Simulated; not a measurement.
## Molecular dynamics, with input and output: SiH$_{6}$SO (part 1 of 3)

SiH$_{6}$SO, computed with RKS PBE-D4/def2-SVP.

It belongs to a series of runs on one base structure; here: dynamics from the highest image of the converged band. Figures and captions count atoms from 1; the log counts them from 0 in places.

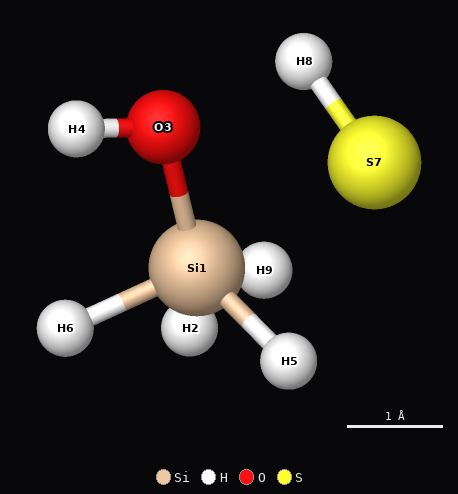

Fig. 1: The input geometry (ball-and-stick view, seen at a tilt; atoms are numbered from 1 in the order of the input). Bond lengths as drawn: H–O 0.98 Å, H–S 1.36 Å, H–Si 1.50 to 1.53 Å and O–Si 1.69 Å.

Key numbers:

| quantity | value |
| --- | --- |
| outcome | finished |
| mean temperature over the second half | 1872 K |
| trajectory | 200 steps, 100 fs |
| ensemble | nve |
| temperature in the input | 300.0 K |
| time step | 0.5 fs |
| potential energy (last step) | −20839.5825 eV |
| mean-field energy (last step) | −20839.4541 eV |
| largest force (length of the vector) (last step) | 3.125 eV/Å |
| hardware | 1 thread of Arm Neoverse V2, 24 GiB of memory available, shared host |
| wall time | 5.9 min |
| peak memory | 0.16 GiB |

Notes:

So short a trajectory is not equilibrated.

The input:
```yaml
crystal:
  periodic: [false, false, false]
  atoms:
    - { symbol: Si, position_ang: [0.263661, 0.150845, 0.035393] }
    - { symbol: H, position_ang: [-0.337203, 0.100901, 1.677998] }
    - { symbol: O, position_ang: [1.752364, -0.146953, -0.71005] }
    - { symbol: H, position_ang: [1.780163, -1.073642, -1.019532] }
    - { symbol: H, position_ang: [-0.779703, 1.038374, -0.570919] }
    - { symbol: H, position_ang: [-0.293489, -1.26983, 0.007742] }
    - { symbol: S, position_ang: [1.284343, 2.122235, 1.107731] }
    - { symbol: H, position_ang: [2.394582, 1.454462, 1.532772] }
    - { symbol: H, position_ang: [0.227383, 0.920406, 1.754365] }
basis:
  gaussian: { orbitals: def2-SVP }
hamiltonian:
  xc: pbe
  dispersion: d4
md:
  timestep: 0.5
  n_steps: 200
  ensemble: nve
  temperature: 300.0
  initial_velocities: maxwell_boltzmann
  seed: 11729
```

Launch command:
```bash
dft run input.yaml --threads 1 --pin off --max-ram 2048MiB --backend cpu --events-out ev --progress --plain --runs-dir out
```

Log:
```
Engine: dft, aarch64-unknown-linux-gnu
Functional definition: PBE
  parameter kappa = 0.804
  parameter beta = 0.06672455060314922
  exchange = pbe_x(kappa = kappa, mu = beta*pi^2/3)
  correlation = pbe_c(beta = beta)
892 factors; their error is unknown
mean field evaluation 1: about -20832.8631 eV, gradient 5.3e1 eV
mean field evaluation 2: about -20796.6735 eV, gradient 1.4e2 eV
mean field evaluation 4: about -20837.8774 eV, gradient 5.0e0 eV
mean field evaluation 8: about -20837.9541 eV, gradient 1.7e-1 eV
mean field evaluation 16: about -20837.8982 eV, gradient 6.7e-5 eV
mean field -20837.89824529 eV, -765.7786360796 hartree, gradient 6.7e-5 eV, S^2 0.000000; 0 other end points of the search recorded, 0 dependent functions left out
the calculation of the forces begins
reference -20837.89827735 eV, -765.7786372579 hartree; 22, 22 occupied and 58, 58 virtual orbitals, 892 factors
md step     0: t =     0.00 fs  T =   300.0 K  F+E_penalty+E_count = -20838.07239226 eV  E_kin = 0.271446 eV  conserved = -20837.80094626 eV  (25 SCF iters)
these checks for a lower state are left out or cut short: starts, cluster_reference, orbital_swaps, neighbouring_geometries, increment
892 factors; their error is unknown
mean field -20837.89578749 eV, -765.7785457571 hartree, gradient 2.0e-5 eV, S^2 0.000000; 0 other end points of the search recorded, 0 dependent functions left out
the calculation of the forces begins
reference -20837.89581945 eV, -765.7785469319 hartree; 22, 22 occupied and 58, 58 virtual orbitals, 892 factors
md step     1: t =     0.50 fs  T =   296.7 K  F+E_penalty+E_count = -20838.06943875 eV  E_kin = 0.268489 eV  conserved = -20837.80094927 eV  (29 SCF iters, 3 dispersion substeps)
[... from here on the SCF iterations and repeated set-up lines of each step are left out, up to the last step ...]
md step     2: t =     1.00 fs  T =   287.0 K  F+E_penalty+E_count = -20838.06059904 eV  E_kin = 0.259694 eV  conserved = -20837.80090554 eV  (29 SCF iters, 3 dispersion substeps)
md step     3: t =     1.50 fs  T =   271.7 K  F+E_penalty+E_count = -20838.04663194 eV  E_kin = 0.245815 eV  conserved = -20837.80081725 eV  (30 SCF iters, 3 dispersion substeps)
md step     4: t =     2.00 fs  T =   252.3 K  F+E_penalty+E_count = -20838.02898655 eV  E_kin = 0.228293 eV  conserved = -20837.80069397 eV  (29 SCF iters, 3 dispersion substeps)
md step     5: t =     2.50 fs  T =   231.1 K  F+E_penalty+E_count = -20838.00964326 eV  E_kin = 0.209088 eV  conserved = -20837.80055531 eV  (29 SCF iters, 3 dispersion substeps)
md step     6: t =     3.00 fs  T =   210.4 K  F+E_penalty+E_count = -20837.99080845 eV  E_kin = 0.190381 eV  conserved = -20837.80042719 eV  (29 SCF iters, 3 dispersion substeps)
md step     7: t =     3.50 fs  T =   192.5 K  F+E_penalty+E_count = -20837.97451279 eV  E_kin = 0.174177 eV  conserved = -20837.80033529 eV  (30 SCF iters, 3 dispersion substeps)
md step     8: t =     4.00 fs  T =   178.9 K  F+E_penalty+E_count = -20837.96221208 eV  E_kin = 0.161914 eV  conserved = -20837.80029761 eV  (29 SCF iters, 3 dispersion substeps)
md step     9: t =     4.50 fs  T =   170.4 K  F+E_penalty+E_count = -20837.95450952 eV  E_kin = 0.154191 eV  conserved = -20837.80031849 eV  (29 SCF iters, 3 dispersion substeps)
md step    10: t =     5.00 fs  T =   166.6 K  F+E_penalty+E_count = -20837.95108800 eV  E_kin = 0.150701 eV  conserved = -20837.80038696 eV  (29 SCF iters, 3 dispersion substeps)
md step    11: t =     5.50 fs  T =   166.2 K  F+E_penalty+E_count = -20837.95087103 eV  E_kin = 0.150389 eV  conserved = -20837.80048226 eV  (29 SCF iters, 3 dispersion substeps)
md step    12: t =     6.00 fs  T =   167.7 K  F+E_penalty+E_count = -20837.95234341 eV  E_kin = 0.151763 eV  conserved = -20837.80058002 eV  (29 SCF iters, 3 dispersion substeps)
md step    13: t =     6.50 fs  T =   169.4 K  F+E_penalty+E_count = -20837.95392601 eV  E_kin = 0.153266 eV  conserved = -20837.80066048 eV  (29 SCF iters, 3 dispersion substeps)
md step    14: t =     7.00 fs  T =   169.7 K  F+E_penalty+E_count = -20837.95429296 eV  E_kin = 0.153583 eV  conserved = -20837.80071018 eV  (29 SCF iters, 3 dispersion substeps)
md step    15: t =     7.50 fs  T =   167.8 K  F+E_penalty+E_count = -20837.95257729 eV  E_kin = 0.151851 eV  conserved = -20837.80072600 eV  (29 SCF iters, 3 dispersion substeps)
md step    16: t =     8.00 fs  T =   163.3 K  F+E_penalty+E_count = -20837.94843967 eV  E_kin = 0.147728 eV  conserved = -20837.80071118 eV  (30 SCF iters, 3 dispersion substeps)
md step    17: t =     8.50 fs  T =   156.2 K  F+E_penalty+E_count = -20837.94203072 eV  E_kin = 0.141358 eV  conserved = -20837.80067296 eV  (27 SCF iters, 3 dispersion substeps)
md step    18: t =     9.00 fs  T =   147.3 K  F+E_penalty+E_count = -20837.93388414 eV  E_kin = 0.133263 eV  conserved = -20837.80062123 eV  (30 SCF iters, 3 dispersion substeps)
md step    19: t =     9.50 fs  T =   137.3 K  F+E_penalty+E_count = -20837.92477647 eV  E_kin = 0.124214 eV  conserved = -20837.80056288 eV  (30 SCF iters, 3 dispersion substeps)
md step    20: t =    10.00 fs  T =   127.2 K  F+E_penalty+E_count = -20837.91560020 eV  E_kin = 0.115095 eV  conserved = -20837.80050484 eV  (30 SCF iters, 3 dispersion substeps)
md step    21: t =    10.50 fs  T =   118.0 K  F+E_penalty+E_count = -20837.90725667 eV  E_kin = 0.106805 eV  conserved = -20837.80045137 eV  (29 SCF iters, 3 dispersion substeps)
md step    22: t =    11.00 fs  T =   110.7 K  F+E_penalty+E_count = -20837.90058701 eV  E_kin = 0.100183 eV  conserved = -20837.80040423 eV  (29 SCF iters, 3 dispersion substeps)
md step    23: t =    11.50 fs  T =   106.1 K  F+E_penalty+E_count = -20837.89633834 eV  E_kin = 0.095975 eV  conserved = -20837.80036349 eV  (29 SCF iters, 3 dispersion substeps)
md step    24: t =    12.00 fs  T =   104.8 K  F+E_penalty+E_count = -20837.89515721 eV  E_kin = 0.094829 eV  conserved = -20837.80032798 eV  (30 SCF iters, 3 dispersion substeps)
md step    25: t =    12.50 fs  T =   107.5 K  F+E_penalty+E_count = -20837.89760052 eV  E_kin = 0.097304 eV  conserved = -20837.80029648 eV  (30 SCF iters, 3 dispersion substeps)
md step    26: t =    13.00 fs  T =   114.8 K  F+E_penalty+E_count = -20837.90415109 eV  E_kin = 0.103882 eV  conserved = -20837.80026959 eV  (29 SCF iters, 3 dispersion substeps)
md step    27: t =    13.50 fs  T =   127.1 K  F+E_penalty+E_count = -20837.91521995 eV  E_kin = 0.114972 eV  conserved = -20837.80024787 eV  (28 SCF iters, 3 dispersion substeps)
md step    28: t =    14.00 fs  T =   144.7 K  F+E_penalty+E_count = -20837.93112807 eV  E_kin = 0.130892 eV  conserved = -20837.80023563 eV  (28 SCF iters, 3 dispersion substeps)
md step    29: t =    14.50 fs  T =   167.8 K  F+E_penalty+E_count = -20837.95203632 eV  E_kin = 0.151795 eV  conserved = -20837.80024162 eV  (29 SCF iters, 3 dispersion substeps)
md step    30: t =    15.00 fs  T =   196.2 K  F+E_penalty+E_count = -20837.97779662 eV  E_kin = 0.177516 eV  conserved = -20837.80028090 eV  (27 SCF iters, 3 dispersion substeps)
md step    31: t =    15.50 fs  T =   229.1 K  F+E_penalty+E_count = -20838.00770912 eV  E_kin = 0.207335 eV  conserved = -20837.80037451 eV  (28 SCF iters, 3 dispersion substeps)
md step    32: t =    16.00 fs  T =   265.0 K  F+E_penalty+E_count = -20838.04030933 eV  E_kin = 0.239768 eV  conserved = -20837.80054094 eV  (28 SCF iters, 3 dispersion substeps)
md step    33: t =    16.50 fs  T =   301.4 K  F+E_penalty+E_count = -20838.07346486 eV  E_kin = 0.272671 eV  conserved = -20837.80079410 eV  (28 SCF iters, 3 dispersion substeps)
md step    34: t =    17.00 fs  T =   335.1 K  F+E_penalty+E_count = -20838.10432057 eV  E_kin = 0.303180 eV  conserved = -20837.80114014 eV  (28 SCF iters, 3 dispersion substeps)
md step    35: t =    17.50 fs  T =   361.7 K  F+E_penalty+E_count = -20838.12878731 eV  E_kin = 0.327292 eV  conserved = -20837.80149512 eV  (29 SCF iters, 3 dispersion substeps)
md step    36: t =    18.00 fs  T =   377.3 K  F+E_penalty+E_count = -20838.14298110 eV  E_kin = 0.341352 eV  conserved = -20837.80162928 eV  (26 SCF iters, 3 dispersion substeps)
md step    37: t =    18.50 fs  T =   382.2 K  F+E_penalty+E_count = -20838.14706412 eV  E_kin = 0.345822 eV  conserved = -20837.80124217 eV  (28 SCF iters, 3 dispersion substeps)
md step    38: t =    19.00 fs  T =   385.7 K  F+E_penalty+E_count = -20838.14925583 eV  E_kin = 0.348983 eV  conserved = -20837.80027269 eV  (28 SCF iters, 3 dispersion substeps)
md step    39: t =    19.50 fs  T =   405.0 K  F+E_penalty+E_count = -20838.16571086 eV  E_kin = 0.366431 eV  conserved = -20837.79928004 eV  (28 SCF iters, 3 dispersion substeps)
md step    40: t =    20.00 fs  T =   455.9 K  F+E_penalty+E_count = -20838.21167084 eV  E_kin = 0.412493 eV  conserved = -20837.79917831 eV  (28 SCF iters, 3 dispersion substeps)
md step    41: t =    20.50 fs  T =   539.7 K  F+E_penalty+E_count = -20838.28853716 eV  E_kin = 0.488348 eV  conserved = -20837.80018912 eV  (28 SCF iters, 3 dispersion substeps)
md step    42: t =    21.00 fs  T =   640.5 K  F+E_penalty+E_count = -20838.38102689 eV  E_kin = 0.579523 eV  conserved = -20837.80150373 eV  (28 SCF iters, 3 dispersion substeps)
md step    43: t =    21.50 fs  T =   736.6 K  F+E_penalty+E_count = -20838.46875545 eV  E_kin = 0.666518 eV  conserved = -20837.80223727 eV  (27 SCF iters, 3 dispersion substeps)
md step    44: t =    22.00 fs  T =   815.0 K  F+E_penalty+E_count = -20838.53960290 eV  E_kin = 0.737414 eV  conserved = -20837.80218858 eV  (28 SCF iters, 3 dispersion substeps)
md step    45: t =    22.50 fs  T =   875.9 K  F+E_penalty+E_count = -20838.59421076 eV  E_kin = 0.792519 eV  conserved = -20837.80169205 eV  (28 SCF iters, 3 dispersion substeps)
md step    46: t =    23.00 fs  T =   928.2 K  F+E_penalty+E_count = -20838.64114395 eV  E_kin = 0.839880 eV  conserved = -20837.80126359 eV  (27 SCF iters, 3 dispersion substeps)
md step    47: t =    23.50 fs  T =   976.9 K  F+E_penalty+E_count = -20838.68477983 eV  E_kin = 0.883958 eV  conserved = -20837.80082142 eV  (27 SCF iters, 3 dispersion substeps)
md step    48: t =    24.00 fs  T =  1026.2 K  F+E_penalty+E_count = -20838.72884988 eV  E_kin = 0.928524 eV  conserved = -20837.80032562 eV  (29 SCF iters, 3 dispersion substeps)
md step    49: t =    24.50 fs  T =  1084.9 K  F+E_penalty+E_count = -20838.78173514 eV  E_kin = 0.981640 eV  conserved = -20837.80009484 eV  (28 SCF iters, 3 dispersion substeps)
md step    50: t =    25.00 fs  T =  1157.7 K  F+E_penalty+E_count = -20838.84771747 eV  E_kin = 1.047468 eV  conserved = -20837.80024949 eV  (28 SCF iters, 3 dispersion substeps)
md step    51: t =    25.50 fs  T =  1240.9 K  F+E_penalty+E_count = -20838.92356634 eV  E_kin = 1.122806 eV  conserved = -20837.80076038 eV  (29 SCF iters, 3 dispersion substeps)
md step    52: t =    26.00 fs  T =  1327.4 K  F+E_penalty+E_count = -20839.00243437 eV  E_kin = 1.201077 eV  conserved = -20837.80135694 eV  (28 SCF iters, 3 dispersion substeps)
md step    53: t =    26.50 fs  T =  1411.2 K  F+E_penalty+E_count = -20839.07927712 eV  E_kin = 1.276890 eV  conserved = -20837.80238684 eV  (27 SCF iters, 3 dispersion substeps)
md step    54: t =    27.00 fs  T =  1476.2 K  F+E_penalty+E_count = -20839.13915574 eV  E_kin = 1.335702 eV  conserved = -20837.80345356 eV  (27 SCF iters, 3 dispersion substeps)
md step    55: t =    27.50 fs  T =  1506.2 K  F+E_penalty+E_count = -20839.16628969 eV  E_kin = 1.362808 eV  conserved = -20837.80348185 eV  (26 SCF iters, 3 dispersion substeps)
md step    56: t =    28.00 fs  T =  1504.7 K  F+E_penalty+E_count = -20839.16314909 eV  E_kin = 1.361440 eV  conserved = -20837.80170876 eV  (28 SCF iters, 3 dispersion substeps)
md step    57: t =    28.50 fs  T =  1502.6 K  F+E_penalty+E_count = -20839.15874507 eV  E_kin = 1.359565 eV  conserved = -20837.79917958 eV  (28 SCF iters, 3 dispersion substeps)
md step    58: t =    29.00 fs  T =  1538.5 K  F+E_penalty+E_count = -20839.19071296 eV  E_kin = 1.392098 eV  conserved = -20837.79861525 eV  (28 SCF iters, 3 dispersion substeps)
md step    59: t =    29.50 fs  T =  1620.7 K  F+E_penalty+E_count = -20839.26713383 eV  E_kin = 1.466408 eV  conserved = -20837.80072613 eV  (28 SCF iters, 3 dispersion substeps)
md step    60: t =    30.00 fs  T =  1717.5 K  F+E_penalty+E_count = -20839.35704633 eV  E_kin = 1.553993 eV  conserved = -20837.80305376 eV  (27 SCF iters, 3 dispersion substeps)
md step    61: t =    30.50 fs  T =  1791.0 K  F+E_penalty+E_count = -20839.42417816 eV  E_kin = 1.620507 eV  conserved = -20837.80367129 eV  (27 SCF iters, 3 dispersion substeps)
md step    62: t =    31.00 fs  T =  1827.4 K  F+E_penalty+E_count = -20839.45626299 eV  E_kin = 1.653432 eV  conserved = -20837.80283135 eV  (27 SCF iters, 3 dispersion substeps)
md step    63: t =    31.50 fs  T =  1837.7 K  F+E_penalty+E_count = -20839.46442435 eV  E_kin = 1.662820 eV  conserved = -20837.80160460 eV  (27 SCF iters, 3 dispersion substeps)
md step    64: t =    32.00 fs  T =  1841.8 K  F+E_penalty+E_count = -20839.46722384 eV  E_kin = 1.666473 eV  conserved = -20837.80075083 eV  (27 SCF iters, 3 dispersion substeps)
md step    65: t =    32.50 fs  T =  1852.3 K  F+E_penalty+E_count = -20839.47624424 eV  E_kin = 1.676037 eV  conserved = -20837.80020696 eV  (27 SCF iters, 3 dispersion substeps)
md step    66: t =    33.00 fs  T =  1876.9 K  F+E_penalty+E_count = -20839.49828867 eV  E_kin = 1.698277 eV  conserved = -20837.80001130 eV  (27 SCF iters, 3 dispersion substeps)
md step    67: t =    33.50 fs  T =  1918.8 K  F+E_penalty+E_count = -20839.53640766 eV  E_kin = 1.736131 eV  conserved = -20837.80027711 eV  (27 SCF iters, 3 dispersion substeps)
md step    68: t =    34.00 fs  T =  1973.7 K  F+E_penalty+E_count = -20839.58670363 eV  E_kin = 1.785805 eV  conserved = -20837.80089902 eV  (26 SCF iters, 3 dispersion substeps)
md step    69: t =    34.50 fs  T =  2032.8 K  F+E_penalty+E_count = -20839.64126657 eV  E_kin = 1.839356 eV  conserved = -20837.80191071 eV  (26 SCF iters, 3 dispersion substeps)
md step    70: t =    35.00 fs  T =  2080.3 K  F+E_penalty+E_count = -20839.68558478 eV  E_kin = 1.882339 eV  conserved = -20837.80324624 eV  (26 SCF iters, 3 dispersion substeps)
md step    71: t =    35.50 fs  T =  2094.7 K  F+E_penalty+E_count = -20839.69931635 eV  E_kin = 1.895298 eV  conserved = -20837.80401878 eV  (26 SCF iters, 3 dispersion substeps)
md step    72: t =    36.00 fs  T =  2066.5 K  F+E_penalty+E_count = -20839.67289337 eV  E_kin = 1.869812 eV  conserved = -20837.80308173 eV  (26 SCF iters, 3 dispersion substeps)
md step    73: t =    36.50 fs  T =  2015.1 K  F+E_penalty+E_count = -20839.62366035 eV  E_kin = 1.823262 eV  conserved = -20837.80039874 eV  (26 SCF iters, 3 dispersion substeps)
md step    74: t =    37.00 fs  T =  1983.3 K  F+E_penalty+E_count = -20839.59289757 eV  E_kin = 1.794500 eV  conserved = -20837.79839745 eV  (26 SCF iters, 3 dispersion substeps)
md step    75: t =    37.50 fs  T =  2000.7 K  F+E_penalty+E_count = -20839.60976652 eV  E_kin = 1.810266 eV  conserved = -20837.79950030 eV  (25 SCF iters, 3 dispersion substeps)
md step    76: t =    38.00 fs  T =  2051.3 K  F+E_penalty+E_count = -20839.65836454 eV  E_kin = 1.856043 eV  conserved = -20837.80232147 eV  (26 SCF iters, 3 dispersion substeps)
md step    77: t =    38.50 fs  T =  2091.5 K  F+E_penalty+E_count = -20839.69637548 eV  E_kin = 1.892449 eV  conserved = -20837.80392673 eV  (27 SCF iters, 3 dispersion substeps)
md step    78: t =    39.00 fs  T =  2092.5 K  F+E_penalty+E_count = -20839.69687739 eV  E_kin = 1.893294 eV  conserved = -20837.80358315 eV  (27 SCF iters, 3 dispersion substeps)
md step    79: t =    39.50 fs  T =  2055.6 K  F+E_penalty+E_count = -20839.66217597 eV  E_kin = 1.859905 eV  conserved = -20837.80227118 eV  (27 SCF iters, 3 dispersion substeps)
md step    80: t =    40.00 fs  T =  2000.8 K  F+E_penalty+E_count = -20839.61134948 eV  E_kin = 1.810329 eV  conserved = -20837.80102060 eV  (27 SCF iters, 3 dispersion substeps)
md step    81: t =    40.50 fs  T =  1948.3 K  F+E_penalty+E_count = -20839.56303241 eV  E_kin = 1.762840 eV  conserved = -20837.80019226 eV  (27 SCF iters, 3 dispersion substeps)
md step    82: t =    41.00 fs  T =  1911.0 K  F+E_penalty+E_count = -20839.52889989 eV  E_kin = 1.729129 eV  conserved = -20837.79977109 eV  (27 SCF iters, 3 dispersion substeps)
md step    83: t =    41.50 fs  T =  1896.0 K  F+E_penalty+E_count = -20839.51537187 eV  E_kin = 1.715516 eV  conserved = -20837.79985615 eV  (27 SCF iters, 3 dispersion substeps)
```
